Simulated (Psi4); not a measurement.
## Single-point calculation, with input and output: GeH2S

GeH2S, multiplicity 3, SMILES [SH][GeH], computed with wB97X/cc-pVTZ, UKS (Psi4 1.11).

The geometry is that of the parent species in another charge or spin state. The geometry comes from this level: PBE0-D4/def2-TZVP.

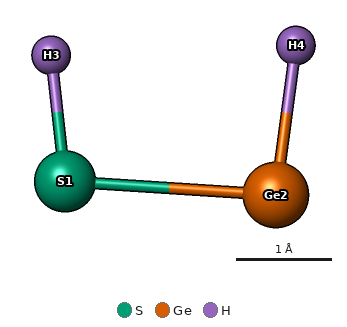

**Figure 1.** The structure (ball-and-stick view, seen at a tilt; atoms are numbered from 1 in the order of the input). Sticks mark near contacts. Bond lengths as drawn: Ge–H 1.59 Å, Ge–S 2.23 Å and H–S 1.34 Å.

Results in brief:

| quantity | value |
| --- | --- |
| outcome | converged |
| total energy | −2476.399331 hartree |
| basis functions | 105 |
| ⟨S²⟩ | 2.005 |
| dipole moment | 1.25 D |
| hardware | 1 thread of AMD EPYC (Zen 3), 192 GiB of memory available, shared host |
| wall time | 2.4 min |
| peak memory | 1.6 GiB |

Input (calc.in):
```
memory 1600 MB

molecule {
  0 3
  S
  Ge 1 2.225307
  H 1 1.342186 2 100.20639
  H 2 1.594509 1 93.69268 3 -0.00306
  symmetry c1
}

set {
  reference uks
  puream true
  e_convergence 1e-09
  d_convergence 1e-08
  scf_type pk
  dft_radial_points 99
  dft_spherical_points 590
  maxiter 200
}

result, w = energy('wb97x/cc-pVTZ', return_wfn=True)
oeprop(w, 'MAYER_INDICES', 'MULLIKEN_CHARGES', 'DIPOLE')
```

Launch command:
```bash
psi4 calc.in calc.out -n 1
```

What the program printed:
```
Psi4 1.11 release

   => Loading Basis Set <=

    Name: CC-PVTZ
    Role: ORBITAL
    Keyword: BASIS

         ---------------------------------------------------------
                                   SCF
                              UKS Reference
                        1 Threads,   1525 MiB Core
         ---------------------------------------------------------

  ==> Geometry <==

    Molecular point group: c1
    Full point group: C1

    Geometry (in Angstrom), charge = 0, multiplicity = 3:

       Center              X                  Y                   Z               Mass
    ------------   -----------------  -----------------  -----------------  -----------------
         S           -0.000000793690    -0.027198250340    -1.543930524849    31.972071174400
         GE          -0.000000793690    -0.027198250340     0.681376475151    73.921177761000
         H           -0.000000793690     1.293748800021    -1.781758506251     1.007825032230
         H            0.000084187571     1.564000314950     0.784070533782     1.007825032230

  Running in c1 symmetry.

  Rotational constants: A =      3.99548  B =      0.14741  C =      0.14216 [cm^-1]
  Rotational constants: A = 119781.51226  B =   4419.09532  C =   4261.86257 [MHz]
  Nuclear repulsion =  147.947943402871346

  Charge       = 0
  Multiplicity = 3
  Electrons    = 50
  Nalpha       = 26
  Nbeta        = 24

  ==> Algorithm <==

  SCF Algorithm Type is PK.
  DIIS enabled.
  MOM disabled.
  Fractional occupation disabled.
  Guess Type is SAD.
  Energy threshold   = 1.00e-09
  Density threshold  = 1.00e-08
  Integral threshold = 1.00e-12

  ==> Primary Basis <==

  Basis Set: CC-PVTZ
    Blend: CC-PVTZ
    Number of shells: 39
    Number of basis functions: 105
    Number of Cartesian functions: 118
    Spherical Harmonics?: true
    Max angular momentum: 3

  ==> DFT Potential <==

   => LibXC <=

    Version 7.1.2

   => Composite Functional: WB97X <=

    wB97X Hyb-GGA Exchange-Correlation Functional

    Deriv               =              1
    GGA                 =           TRUE
    Meta                =          FALSE

    Exchange Hybrid     =           TRUE
    MP2 Hybrid          =          FALSE

   => Exchange-Correlation Functionals <=

    1.0000   wB97X range-separated functional

   => Exact (HF) Exchange <=

    0.8423            HF,LR [omega = 0.3000]
    0.1577               HF

   => LibXC Density Thresholds  <==

    XC_HYB_GGA_XC_WB97X:  1.00E-14

   => Molecular Quadrature <=

    Radial Scheme          =       TREUTLER
    Pruning Scheme         =           NONE
    Nuclear Scheme         =       TREUTLER

    Blocking Scheme        =         OCTREE
    BS radius alpha        =              1
    Pruning alpha          =              1
    Radial Points          =             99
    Spherical Points       =            590
    Total Points           =         221791
    Total Blocks           =           1666
    Max Points             =            256
    Max Functions          =            105
    Weights Tolerance      =       1.00E-15

  ==> Integral Setup <==

  Using in-core PK algorithm.
   Calculation information:
      Number of atoms:                   4
      Number of AO shells:              39
      Number of primitives:            195
      Number of atomic orbitals:       118
      Number of basis functions:       105

      Integral cutoff                 1.00e-12
      Number of threads:                 1

  Performing in-core PK
  Using 46462185 doubles for integral storage.
  We computed 304215 shell quartets total.
  Whereas there are 304590 unique shell quartets.

  Computing range-separated integrals for PK
  We computed 304215 wK shell quartets total.
  Whereas there are 304590 wK unique shell quartets.

  ==> DiskJK: Disk-Based J/K Matrices <==

    J tasked:                  Yes
    K tasked:                  Yes
    wK tasked:                 Yes
    Omega:               3.000E-01
    Memory [MiB]:              927
    Schwarz Cutoff:          1E-12

  Cached 33.4% of DFT collocation blocks in 0.204 [GiB].

  Minimum eigenvalue in the overlap matrix is 3.1422182469E-03.
  Reciprocal condition number of the overlap matrix is 6.4211542625E-04.
    Using symmetric orthogonalization.

  ==> Pre-Iterations <==

  SCF Guess: Superposition of Atomic Densities via on-the-fly atomic UHF (no occupation information).

   -------------------------
    Irrep   Nso     Nmo
   -------------------------
     A        105     105
   -------------------------
    Total     105     105
   -------------------------

  ==> Iterations <==

                        Total Energy        Delta E     RMS |[F,P]|

   @UKS iter SAD: -2472.68888845222273   -2.47269e+03   0.00000e+00
   @UKS iter   1: -2474.92384084988271   -2.23495e+00   2.07862e-02 ADIIS/DIIS
   @UKS iter   2: -2473.73984866780029    1.18399e+00   3.32255e-02 ADIIS/DIIS
   @UKS iter   3: -2476.37014838350842   -2.63030e+00   1.82881e-03 ADIIS/DIIS
   @UKS iter   4: -2476.38881947985465   -1.86711e-02   6.38457e-04 ADIIS/DIIS
   @UKS iter   5: -2476.39417909429949   -5.35961e-03   2.44960e-04 ADIIS/DIIS
   @UKS iter   6: -2476.39737390894015   -3.19481e-03   1.32927e-04 ADIIS/DIIS
   @UKS iter   7: -2476.39852264052524   -1.14873e-03   8.26033e-05 DIIS
   @UKS iter   8: -2476.39906033334455   -5.37693e-04   4.85015e-05 DIIS
   @UKS iter   9: -2476.39926627980367   -2.05946e-04   2.73998e-05 DIIS
   @UKS iter  10: -2476.39932552733035   -5.92475e-05   8.88357e-06 DIIS
   @UKS iter  11: -2476.39933081426125   -5.28693e-06   2.87343e-06 DIIS
   @UKS iter  12: -2476.39933102320811   -2.08947e-07   9.87661e-07 DIIS
   @UKS iter  13: -2476.39933104138754   -1.81794e-08   2.99924e-07 DIIS
   @UKS iter  14: -2476.39933104376041   -2.37287e-09   1.15299e-07 DIIS
   @UKS iter  15: -2476.39933104407964   -3.19233e-10   5.11380e-08 DIIS
   @UKS iter  16: -2476.39933104411784   -3.81988e-11   1.69375e-08 DIIS
   @UKS iter  17: -2476.39933104412557   -7.73070e-12   4.95644e-09 DIIS
  Energy and wave function converged.

  ==> Post-Iterations <==

   Electrons on quadrature grid:
      Nalpha   =   26.0000000717 ; deviation = 7.175e-08
      Nbeta    =   23.9999998327 ; deviation = -1.673e-07
      Ntotal   =   49.9999999044 ; deviation = -9.556e-08

   @Spin Contamination Metric:   5.231729465E-03
   @S^2 Expected:                2.000000000E+00
   @S^2 Observed:                2.005231729E+00
   @S   Expected:                1.000000000E+00
   @S   Observed:                1.000000000E+00

    Orbital Energies [Eh]
    ---------------------

    Alpha Occupied:

       1A   -398.587625     2A    -88.872192     3A    -49.839276
       4A    -44.361511     5A    -44.360919     6A    -44.360369
       7A     -8.038317     8A     -6.344017     9A     -6.001517
      10A     -5.996888    11A     -5.993227    12A     -4.519296
      13A     -4.516512    14A     -4.515852    15A     -1.350527
      16A     -1.348622    17A     -1.346787    18A     -1.345376
      19A     -1.344822    20A     -0.866679    21A     -0.653399
      22A     -0.526950    23A     -0.413857    24A     -0.393845
      25A     -0.393484    26A     -0.258343

    Alpha Virtual:

      27A      0.056071    28A      0.087660    29A      0.140833
      30A      0.208036    31A      0.235148    32A      0.248273
      33A      0.254623    34A      0.263785    35A      0.275005
      36A      0.314672    37A      0.316261    38A      0.342606
      39A      0.390681    40A      0.405264    41A      0.443379
      42A      0.463248    43A      0.504684    44A      0.544065
      45A      0.571324    46A      0.622468    47A      0.641096
      48A      0.750258    49A      0.819428    50A      0.865087
      51A      0.880349    52A      0.940995    53A      0.954777
      54A      1.085933    55A      1.087495    56A      1.153533
      57A      1.164629    58A      1.172391    59A      1.203082
      60A      1.241585    61A      1.286182    62A      1.301244
      63A      1.328999    64A      1.330191    65A      1.338255
      66A      1.382068    67A      1.512110    68A      1.537951
      69A      1.539427    70A      1.646674    71A      1.707430
      72A      1.714462    73A      1.729601    74A      1.784328
      75A      1.810633    76A      1.846599    77A      1.935528
      78A      1.980666    79A      1.986292    80A      2.036443
      81A      2.077057    82A      2.164093    83A      2.195925
      84A      2.210421    85A      2.579456    86A      2.688776
      87A      2.801071    88A      3.230790    89A      3.330345
      90A      3.373977    91A      3.401756    92A      3.438234
      93A      3.541272    94A      3.570608    95A      3.723236
      96A      3.792288    97A      3.893350    98A      3.938683
      99A      3.956792   100A      3.998726   101A      4.098955
     102A      4.180075   103A      4.408758   104A      4.642356
     105A      5.548024

    Beta Occupied:

       1A   -398.585280     2A    -88.870941     3A    -49.837956
       4A    -44.359531     5A    -44.359037     6A    -44.357918
       7A     -8.037245     8A     -6.340351     9A     -5.999862
      10A     -5.995736    11A     -5.990746    12A     -4.515832
      13A     -4.514657    14A     -4.509930    15A     -1.347421
      16A     -1.345413    17A     -1.341467    18A     -1.340331
      19A     -1.339989    20A     -0.853660    21A     -0.598927
      22A     -0.513282    23A     -0.394475    24A     -0.368721

    Beta Virtual:

      25A     -0.129130    26A     -0.015174    27A      0.064900
      28A      0.097446    29A      0.151892    30A      0.196838
      31A      0.239251    32A      0.257252    33A      0.266170
      34A      0.274521    35A      0.283898    36A      0.319595
      37A      0.334265    38A      0.344137    39A      0.403490
      40A      0.410062    41A      0.450168    42A      0.463297
      43A      0.510493    44A      0.537104    45A      0.578446
      46A      0.626801    47A      0.642731    48A      0.752066
      49A      0.830858    50A      0.872883    51A      0.885475
      52A      0.943892    53A      0.957528    54A      1.100580
      55A      1.104670    56A      1.167945    57A      1.180477
      58A      1.187669    59A      1.226530    60A      1.247728
      61A      1.304470    62A      1.319782    63A      1.344858
      64A      1.348832    65A      1.350799    66A      1.392477
      67A      1.517934    68A      1.545118    69A      1.548698
      70A      1.652236    71A      1.712681    72A      1.721754
      73A      1.736204    74A      1.789500    75A      1.818010
      76A      1.856720    77A      1.942154    78A      1.987542
      79A      1.994028    80A      2.044814    81A      2.084774
      82A      2.170527    83A      2.204473    84A      2.220379
      85A      2.584175    86A      2.692273    87A      2.817763
      88A      3.244928    89A      3.355900    90A      3.392195
      91A      3.407463    92A      3.447169    93A      3.565526
      94A      3.593304    95A      3.727633    96A      3.799311
      97A      3.919711    98A      3.972539    99A      3.974277
     100A      4.009565   101A      4.102825   102A      4.189286
     103A      4.412326   104A      4.666479   105A      5.550695

    Final Occupation by Irrep:
              A
    DOCC [    24 ]
    SOCC [     2 ]
    NA   [    26 ]
    NB   [    24 ]

  @UKS Final Energy: -2476.39933104412557

   => Energetics <=

    Nuclear Repulsion Energy =            147.9479434028713456
    One-Electron Energy =               -3740.2925660399832850
    Two-Electron Energy =                1198.3278591222340310
    DFT Exchange-Correlation Energy =     -82.3825675292479787
    Empirical Dispersion Energy =           0.0000000000000000
    VV10 Nonlocal Energy =                  0.0000000000000000
    Total Energy =                      -2476.3993310441260292

  UHF NO Occupations:
  HONO-2 :   24  A 1.9987371
  HONO-1 :   25  A 1.0000000
  HONO-0 :   26  A 1.0000000
  LUNO+0 :   27  A 0.0012629
  LUNO+1 :   28  A 0.0007334
  LUNO+2 :   29  A 0.0004625
  LUNO+3 :   30  A 0.0000627

Computation Completed

Properties will be evaluated at   0.000000,   0.000000,   0.000000 [a0]

Properties computed using the SCF density matrix

 Multipole Moments:

 ------------------------------------------------------------------------------------
     Multipole            Electronic (a.u.)      Nuclear  (a.u.)        Total (a.u.)
 ------------------------------------------------------------------------------------

 L = 1.  Multiply by 2.5417464519 to convert [e a0] to [Debye]
 Dipole X            :         -0.0000791            0.0000856            0.0000065
 Dipole Y            :         -2.6692721            2.9332954            0.2640234
 Dipole Z            :          7.7762438           -7.3633730            0.4128708
 Magnitude           :                                                    0.4900721

 ------------------------------------------------------------------------------------

	total time  =        140 seconds =       2.33 minutes

Properties will be evaluated at   0.000000,   0.000000,   0.000000 [a0]
OEProp: No title given, name of density matrix used for the following properties is 'SCF alpha density'

 Multipole Moments:

 ------------------------------------------------------------------------------------
     Multipole            Electronic (a.u.)      Nuclear  (a.u.)        Total (a.u.)
 ------------------------------------------------------------------------------------

 L = 1.  Multiply by 2.5417464519 to convert [e a0] to [Debye]
 Dipole X            :         -0.0000791            0.0000856            0.0000065
 Dipole Y            :         -2.6692721            2.9332954            0.2640234
 Dipole Z            :          7.7762438           -7.3633730            0.4128708
 Magnitude           :                                                    0.4900721

 ------------------------------------------------------------------------------------
  Mulliken Charges: (a.u.)
   Center  Symbol    Alpha    Beta     Spin     Total
       1     S     8.21968  8.03288  0.18680 -0.25256
       2    GE    16.72912 15.14779  1.58134  0.12309
       3     H     0.44595  0.43160  0.01435  0.12245
       4     H     0.60525  0.38773  0.21752  0.00702

   Total alpha = 26.00000, Total beta = 24.00000, Total charge =  0.00000

  Mayer Bond Indices:

  Total Bond Index:
  Irrep: 1 Size: 4 x 4

                 1                   2                   3                   4

    1     0.00000000000000     1.11284292571983     0.99309565733480     0.03733164142938
    2     1.11284292571983     0.00000000000000     0.02368328558538     0.91572599721360
    3     0.99309565733480     0.02368328558538     0.00000000000000     0.00154370262078
    4     0.03733164142938     0.91572599721360     0.00154370262078     0.00000000000000

  Alpha Contribution:
  Irrep: 1 Size: 4 x 4

                 1                   2                   3                   4

    1     0.00000000000000     0.45888119307123     0.50734444741155     0.00508859216616
    2     0.45888119307123     0.00000000000000     0.00724095789222     0.47897159447886
    3     0.50734444741155     0.00724095789222     0.00000000000000    -0.00075940540801
    4     0.00508859216616     0.47897159447886    -0.00075940540801     0.00000000000000

  Beta Contribution:
  Irrep: 1 Size: 4 x 4

                 1                   2                   3                   4

    1     0.00000000000000     0.65396173264860     0.48575120992325     0.03224304926322
    2     0.65396173264860     0.00000000000000     0.01644232769316     0.43675440273474
    3     0.48575120992325     0.01644232769316     0.00000000000000     0.00230310802879
    4     0.03224304926322     0.43675440273474     0.00230310802879     0.00000000000000

  Atomic Valences:

 #  #
 Irrep: 1
      1:    2.143270224484006
      2:    2.052252208518814
      3:    1.018322645540964
      4:    0.954601341263761

    Psi4 run time: 0:02:20.10
```

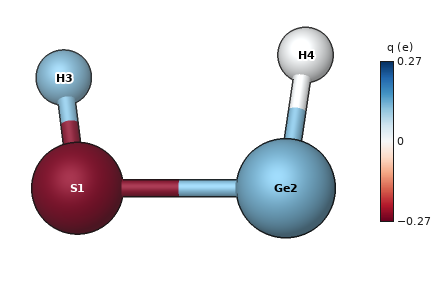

**Figure 2.** Mulliken charges, as the colour of each atom (ball-and-stick view, seen at a tilt; atoms are numbered from 1 in the order of the input). By element: S −0.25, Ge +0.12 and H +0.01 to +0.12 e.
